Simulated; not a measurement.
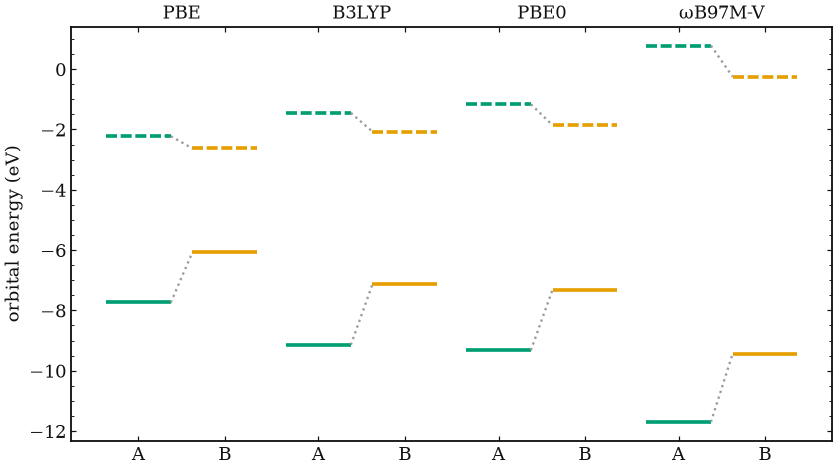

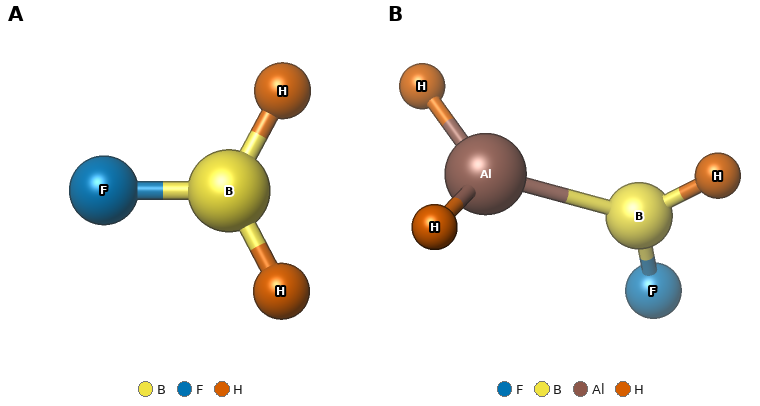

One change: A, BH₂F (SMILES BF), becomes B, AlBH₃F (SMILES F[BH][AlH2]). H on B is replaced by AlH₂. HOMO (solid) and LUMO (dashed) computed in def2-TZVPP at PBE0-D4/def2-TZVP geometries, both minima by their frequencies, gas phase. Empty levels above zero depend strongly on the basis.

> What does the change do to HOMO and LUMO?

PBE: the HOMO rises by 1.67 eV, the LUMO falls by 0.41 eV, and the separation goes from 5.51 to 3.44 eV. B3LYP: the HOMO rises by 2.01 eV, the LUMO falls by 0.62 eV, and the separation goes from 7.69 to 5.06 eV. PBE0: the HOMO rises by 2.01 eV, the LUMO falls by 0.69 eV, and the separation goes from 8.16 to 5.46 eV. ωB97M-V: the HOMO rises by 2.25 eV, the LUMO falls by 1.03 eV, and the separation goes from 12.48 to 9.20 eV.

> Do the functionals agree on the effect?

They agree on the direction for both levels; the HOMO shift lies between 1.67 and 2.25 eV and the LUMO shift between −1.03 and −0.41 eV, while the separations themselves differ by up to 7.0 eV between functionals.
